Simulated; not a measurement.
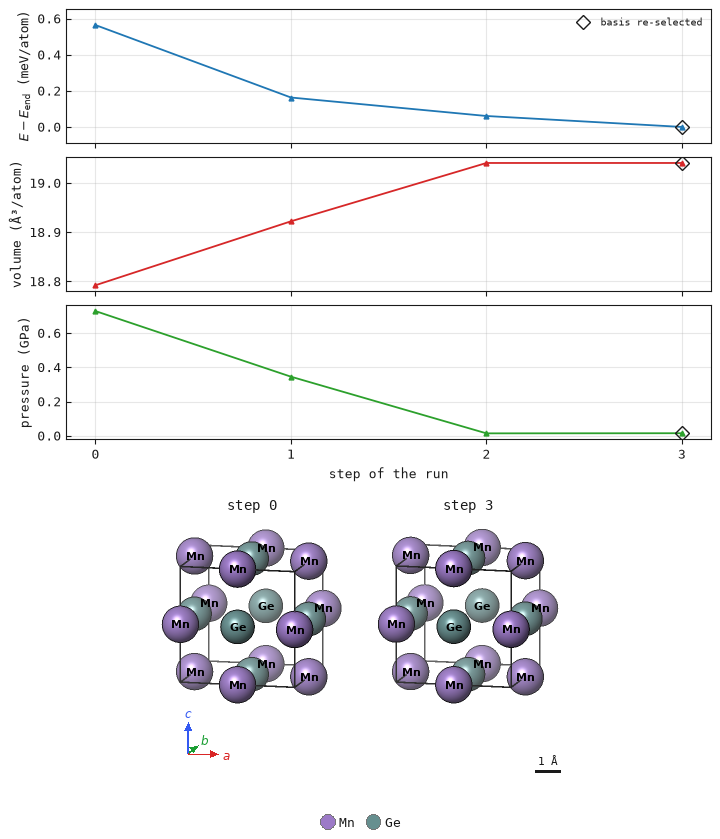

First and last geometry of a relaxation of a crystal of MnGe (a generated structure, set up in Pm-3m), with the history of the run. Style: spheres-only. Shown: the cell of the calculation, slightly off an axis.

Computed with DFT PBE, scalar-relativistic, plane waves, PAW. Set-up: plane-wave cutoff 420 eV; k-point mesh 8 × 8 × 8; occupations gaussian; smearing width 0.1 eV; collinear spin; cell and atoms relaxed; force threshold 0.01 eV/Å; at most 80 steps.

Q: Did the run converge, and what did it change?

A: It converged. The atoms keep their places relative to the cell (all moves are under 0.005 Å). The volume changes by +1.3 %, with a = b = c 4.831 → 4.852 Å (+0.4 %). Near-neighbour distances that change, for instance: Ge–Mn 2.416 → 2.426 Å. The space group stays Pm-3m (No. 221). The energy falls by 0.6 meV per atom in 2 accepted moves (3 points after the start). All forces vanish by symmetry, so only the cell relaxes. The pressure goes from 0.73 to 0.01 GPa. At 1 point the geometry stayed and the basis and grid were re-selected for the new cell (energy shift of 0.1 meV per atom at most each time). The run may lie on a higher electronic state than the lowest, so the end point isn't shown to be the ground-state structure.

Timing: the PBE cell relaxation behind this (6 atoms in its input) needed 2.7 min of wall time on one thread of Intel Xeon at 2.7 GHz, with a peak memory of 0.7 GiB. The command was `dft run input.yaml --threads 1 --pin off --max-ram 2560MiB --backend cpu --events-out ev --progress --plain --runs-dir out`. The host was shared with other jobs. The program was a development build.
